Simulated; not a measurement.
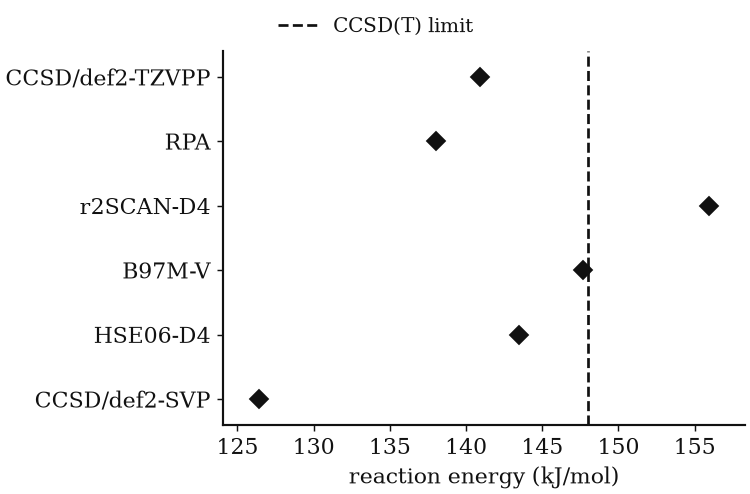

Electronic reaction energy of CH₄O₂Si (CO[Si]O) [singlet] + H₂ ([H][H]) → SiH₂O (O[SiH]) [singlet] + CH₄O (CO) (SMILES in brackets) at several levels (functionals in def2-TZVPP unless a basis is named), isolated molecules at PBE0-D4 triple-zeta geometries, minima by their frequencies, no zero-point or thermal terms. The line is frozen-core CCSD(T) at the basis limit (MP2 extrapolated from triple and quadruple zeta, plus CCSD(T) less MP2 in a smaller set). RPA holds a correlation term that converges slowly with the basis, so part of the distance to the limit is basis error. The distance of CCSD/def2-TZVPP and CCSD/def2-SVP to the limit includes basis error.

What do zero-point energy and temperature add?

Zero-point change 15.0 kJ/mol; at 298.15 K and 1 bar the CCSD(T) limit plus thermal terms gives an enthalpy of reaction of 159.0 and a free energy of 147.2 kJ/mol (harmonic PBE0-D4 modes, ideal gas).

Give the values.

```csv
level,kJ/mol,less CCSD(T) limit
CCSD/def2-TZVPP,140.9,−7.1
RPA,138.0,−10.0
r2SCAN-D4,156.0,8.0
B97M-V,147.7,−0.3
HSE06-D4,143.5,−4.5
CCSD/def2-SVP,126.4,−21.6
CCSD(T) limit,148.0,0.0
```

Caveats: one conformer of each flexible molecule.
